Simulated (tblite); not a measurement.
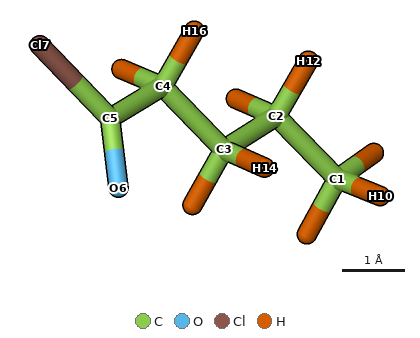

Fig. 1: The starting structure (stick view, seen at a tilt; atoms are numbered from 1 in the order of the input).

## Geometry relaxation, with input and output: C5H9ClO

- system: C5H9ClO (valeryl chloride), SMILES CCCCC(=O)Cl
- method: GFN2-xTB geometry optimisation, gas phase (tblite 0.8.0)

It belongs to a series of runs on one base structure; here: propynyl replaced by nBu.

Input
```
{"job": {"kind": "relax", "xc": "GFN2-xTB", "basis": "xTB"}, "charge": 0, "multiplicity": 1}
C     -2.383100    -0.309900     0.173200
C     -1.035900     0.151800     0.667800
C      0.078200    -0.146100    -0.339500
C      1.434100     0.322800     0.157900
C      2.544400     0.036000    -0.823900
O      2.344600    -0.495600    -1.921700
Cl     4.092800     0.570900    -0.233100
H     -3.157200    -0.085500     0.923700
H     -2.394000    -1.387800    -0.017700
H     -2.664000     0.208900    -0.748300
H     -0.810700    -0.365900     1.619500
H     -1.070900     1.218700     0.893000
H      0.092200    -1.216200    -0.550100
H     -0.157200     0.363700    -1.290900
H      1.670200    -0.197900     1.102400
H      1.409000     1.394400     0.376300
```

The first line tells a small driver script what to run in tblite; the rest is the geometry in Å.

Command:
```bash
OMP_NUM_THREADS=1 python <driver script> task.json out
```

Log
```
step      E/eV     max force
  0    -650.64117    3.688
  1    -650.68480    4.805
  2    -650.79242    0.797
  3    -650.80362    0.431
  4    -650.81264    0.150
  5    -650.81371    0.120
  6    -650.81456    0.061
  7    -650.81487    0.057
  8    -650.81521    0.051
  9    -650.81546    0.051
 10    -650.81567    0.035
 11    -650.81580    0.023
 12    -650.81589    0.023
 13    -650.81596    0.019
 14    -650.81603    0.020
 15    -650.81609    0.021
 16    -650.81614    0.019
 17    -650.81617    0.012
 18    -650.81619    0.009
```

Trajectory as extended XYZ (Å, eV, eV/Å), 7 of the 19 frames kept, from step=0 to step=18
```
16
Properties=species:S:1:pos:R:3:forces:R:3 step=0 energy=-650.64117
C    -2.3831   -0.3099    0.1732   -0.7660  -0.0360  -0.0400
C    -1.0359    0.1518    0.6678    0.5100  -0.2310   0.5160
C     0.0782   -0.1461   -0.3395   -0.4890   0.2700  -0.4630
C     1.4341    0.3228    0.1579    0.4100  -0.2750   0.3070
C     2.5444    0.0360   -0.8239   -1.7000  -1.2950  -2.6440
O     2.3446   -0.4956   -1.9217    1.2860   1.5570   3.0860
Cl    4.0928    0.5709   -0.2331    0.0200  -0.1800  -0.3400
H    -3.1572   -0.0855    0.9237    0.2530  -0.1340  -0.2610
H    -2.3940   -1.3878   -0.0177    0.0340   0.2490   0.0320
H    -2.6640    0.2089   -0.7483    0.0990  -0.1320   0.1270
H    -0.8107   -0.3659    1.6195   -0.0270   0.1560  -0.3140
H    -1.0709    1.2187    0.8930    0.0330   0.0570  -0.0900
H     0.0922   -1.2162   -0.5501    0.1050   0.0150   0.0310
H    -0.1572    0.3637   -1.2909    0.1090  -0.1740   0.3050
H     1.6702   -0.1979    1.1024    0.0350   0.2100  -0.2210
H     1.4090    1.3944    0.3763    0.0890  -0.0560  -0.0310
16
Properties=species:S:1:pos:R:3:forces:R:3 step=3 energy=-650.80362
C    -2.3950   -0.3100    0.1736    0.0150   0.0330   0.0190
C    -1.0301    0.1483    0.6749   -0.0700  -0.0040  -0.0010
C     0.0692   -0.1424   -0.3445   -0.0880  -0.0030   0.0400
C     1.4372    0.3176    0.1622   -0.2310  -0.0170   0.0690
C     2.5045    0.0294   -0.8351   -0.2500  -0.0390  -0.0990
O     2.3735   -0.4812   -1.8971    0.3610   0.1350   0.1940
Cl    4.0949    0.5658   -0.2435   -0.0260  -0.0870  -0.1650
H    -3.1539   -0.0889    0.9190   -0.0540  -0.0390   0.0020
H    -2.3937   -1.3815   -0.0171   -0.0080   0.0470   0.0000
H    -2.6615    0.2059   -0.7462    0.0280  -0.0250  -0.0040
H    -0.8096   -0.3640    1.6143    0.0540  -0.0160  -0.0190
H    -1.0693    1.2191    0.8902    0.0400  -0.0060  -0.0520
H     0.0951   -1.2146   -0.5494    0.0430   0.0250   0.0060
H    -0.1557    0.3615   -1.2861   -0.0060   0.0140   0.0200
H     1.6732   -0.1935    1.0984    0.0930   0.0360   0.0070
H     1.4135    1.3908    0.3748    0.1010  -0.0560  -0.0180
16
Properties=species:S:1:pos:R:3:forces:R:3 step=6 energy=-650.81456
C    -2.3972   -0.3082    0.1754   -0.0380  -0.0020   0.0070
C    -1.0350    0.1481    0.6764   -0.0200  -0.0020   0.0130
C     0.0605   -0.1430   -0.3423    0.0100   0.0000   0.0000
C     1.4243    0.3157    0.1661    0.0570  -0.0040  -0.0200
C     2.4921    0.0315   -0.8318    0.0480  -0.0150  -0.0180
O     2.3977   -0.4770   -1.8952    0.0130   0.0030  -0.0120
Cl    4.0920    0.5599   -0.2545   -0.0040   0.0100   0.0150
H    -3.1593   -0.0922    0.9188   -0.0560  -0.0130  -0.0030
H    -2.3942   -1.3783   -0.0171   -0.0070  -0.0020   0.0010
H    -2.6593    0.2045   -0.7470    0.0040   0.0040   0.0000
H    -0.8053   -0.3652    1.6127    0.0100  -0.0030   0.0050
H    -1.0660    1.2194    0.8859    0.0080   0.0130  -0.0120
H     0.0979   -1.2136   -0.5489   -0.0130  -0.0130   0.0000
H    -0.1572    0.3630   -1.2842   -0.0350   0.0100   0.0110
H     1.6805   -0.1908    1.0999    0.0120   0.0110   0.0050
H     1.4209    1.3884    0.3742    0.0110   0.0010   0.0060
16
Properties=species:S:1:pos:R:3:forces:R:3 step=9 energy=-650.81546
C    -2.4015   -0.3081    0.1769    0.0170   0.0010   0.0060
C    -1.0375    0.1480    0.6779    0.0180   0.0000  -0.0070
C     0.0599   -0.1433   -0.3416    0.0170   0.0010   0.0080
C     1.4275    0.3150    0.1646   -0.0060  -0.0040  -0.0100
C     2.4972    0.0304   -0.8331   -0.0310  -0.0090  -0.0180
O     2.4028   -0.4766   -1.8977    0.0130   0.0040   0.0060
Cl    4.0917    0.5605   -0.2540    0.0410   0.0180   0.0240
H    -3.1673   -0.0944    0.9182   -0.0180  -0.0070  -0.0200
H    -2.3954   -1.3782   -0.0169   -0.0150   0.0020   0.0040
H    -2.6587    0.2048   -0.7471   -0.0110   0.0000   0.0130
H    -0.8037   -0.3656    1.6132   -0.0140   0.0100   0.0080
H    -1.0647    1.2206    0.8838   -0.0090  -0.0100   0.0040
H     0.0967   -1.2145   -0.5487   -0.0110   0.0130   0.0010
H    -0.1617    0.3644   -1.2822   -0.0110  -0.0030   0.0160
H     1.6834   -0.1892    1.1006    0.0070   0.0040  -0.0210
H     1.4238    1.3882    0.3746    0.0130  -0.0200  -0.0160
16
Properties=species:S:1:pos:R:3:forces:R:3 step=12 energy=-650.81589
C    -2.4024   -0.3080    0.1781    0.0050  -0.0030  -0.0060
C    -1.0374    0.1479    0.6787   -0.0070  -0.0010   0.0110
C     0.0604   -0.1433   -0.3406   -0.0190  -0.0020   0.0000
C     1.4289    0.3139    0.1627   -0.0070  -0.0030  -0.0030
C     2.4980    0.0296   -0.8348    0.0180   0.0110   0.0080
O     2.4072   -0.4764   -1.8995    0.0100  -0.0030  -0.0060
Cl    4.0952    0.5626   -0.2512   -0.0090   0.0000   0.0050
H    -3.1732   -0.0964    0.9156    0.0190   0.0030  -0.0070
H    -2.3977   -1.3779   -0.0164   -0.0030  -0.0030   0.0010
H    -2.6595    0.2050   -0.7457   -0.0040   0.0020   0.0030
H    -0.8045   -0.3645    1.6146   -0.0110   0.0060   0.0130
H    -1.0650    1.2205    0.8832   -0.0080   0.0000   0.0100
H     0.0949   -1.2139   -0.5485   -0.0030  -0.0030  -0.0010
H    -0.1653    0.3649   -1.2794    0.0030   0.0020  -0.0020
H     1.6859   -0.1881    1.0989    0.0090  -0.0130  -0.0080
H     1.4269    1.3864    0.3729    0.0070   0.0060  -0.0170
16
Properties=species:S:1:pos:R:3:forces:R:3 step=15 energy=-650.81609
C    -2.4020   -0.3085    0.1778   -0.0120  -0.0020  -0.0020
C    -1.0381    0.1478    0.6803   -0.0040   0.0000  -0.0010
C     0.0589   -0.1435   -0.3399    0.0140   0.0020   0.0010
C     1.4288    0.3132    0.1612    0.0150   0.0030  -0.0030
C     2.4998    0.0301   -0.8353   -0.0020  -0.0090  -0.0060
O     2.4108   -0.4762   -1.9002    0.0120   0.0060   0.0040
Cl    4.0959    0.5637   -0.2489   -0.0140   0.0000   0.0030
H    -3.1733   -0.0966    0.9137    0.0010   0.0070   0.0200
H    -2.3991   -1.3783   -0.0161    0.0070  -0.0050  -0.0050
H    -2.6604    0.2054   -0.7448    0.0080   0.0010  -0.0110
H    -0.8065   -0.3631    1.6173   -0.0040  -0.0020   0.0060
H    -1.0665    1.2203    0.8844   -0.0060   0.0050   0.0060
H     0.0934   -1.2140   -0.5486   -0.0060  -0.0030   0.0010
H    -0.1667    0.3654   -1.2783   -0.0040   0.0010  -0.0020
H     1.6882   -0.1895    1.0965   -0.0010  -0.0040  -0.0050
H     1.4292    1.3861    0.3695   -0.0050   0.0020  -0.0040
16
Properties=species:S:1:pos:R:3:forces:R:3 step=18 energy=-650.81619
C    -2.4027   -0.3088    0.1776    0.0040   0.0040   0.0040
C    -1.0387    0.1478    0.6810    0.0030   0.0010  -0.0030
C     0.0590   -0.1434   -0.3394   -0.0040   0.0010   0.0010
C     1.4298    0.3129    0.1601   -0.0060  -0.0020  -0.0010
C     2.5008    0.0298   -0.8358   -0.0030  -0.0020  -0.0040
O     2.4138   -0.4760   -1.9010    0.0040  -0.0030  -0.0080
Cl    4.0950    0.5643   -0.2474    0.0030   0.0030   0.0070
H    -3.1731   -0.0961    0.9146    0.0030   0.0010   0.0040
H    -2.3991   -1.3789   -0.0164    0.0020   0.0060  -0.0010
H    -2.6601    0.2056   -0.7454    0.0050  -0.0050   0.0000
H    -0.8081   -0.3626    1.6190   -0.0020  -0.0010  -0.0080
H    -1.0679    1.2205    0.8856   -0.0030  -0.0030   0.0000
H     0.0922   -1.2141   -0.5485   -0.0010   0.0040   0.0030
H    -0.1677    0.3657   -1.2778    0.0000  -0.0020   0.0030
H     1.6892   -0.1906    1.0949   -0.0010   0.0030   0.0000
H     1.4299    1.3861    0.3674   -0.0030  -0.0030   0.0020
```

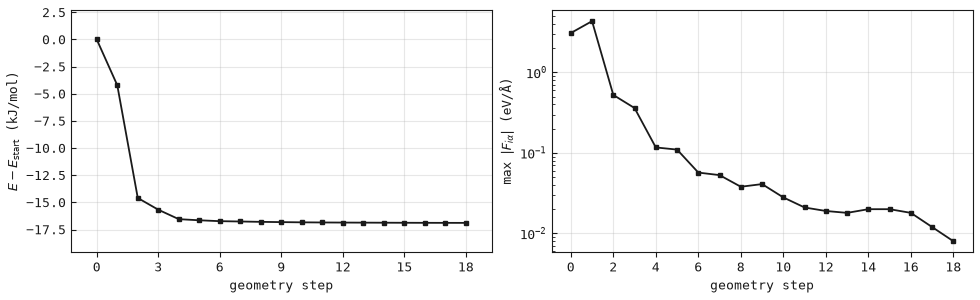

Fig. 2: Progress of the relaxation, step by step (steps are counted from 0).

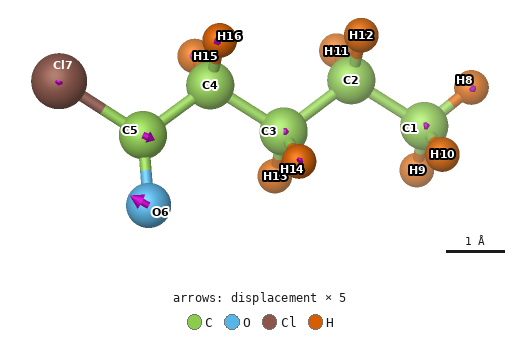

Fig. 3: The starting structure with the displacements as pink arrows, magnified 5 times (ball-and-stick view, seen at a tilt). The two geometries are laid on each other by the best rigid fit. The largest move after the best rigid fit is that of O6, 0.075 Å. Largest moves by element: O 0.075 Å, C 0.046 Å, H 0.024 Å, Cl 0.016 Å. Among the contacts that change: C5–O6 1.236 → 1.182 Å, C5–Cl7 1.741 → 1.781 Å, C4–C5 1.510 → 1.490 Å, C1–C2 1.508 → 1.524 Å. Among the angles that change: C4–C5–O6 122.7° → 129.1°, O6–C5–Cl7 125.3° → 119.5°. The energy falls by 16.9 kJ/mol in 18 geometry steps. Largest force component: 3.1 eV/Å at the start, 0.008 eV/Å at the end. (Atoms are counted from 1 in the order of the input.)

Summary

| quantity | value |
| --- | --- |
| outcome | converged |
| total energy | −650.8162 eV |
| hardware | 1 CPU thread, shared host |
| peak memory | 0.18 GiB |

The GFN2-xTB geometry optimisation behind this (16 atoms in its input) took 0.1 s on one thread of Arm Neoverse V2. The machine was shared with other jobs.
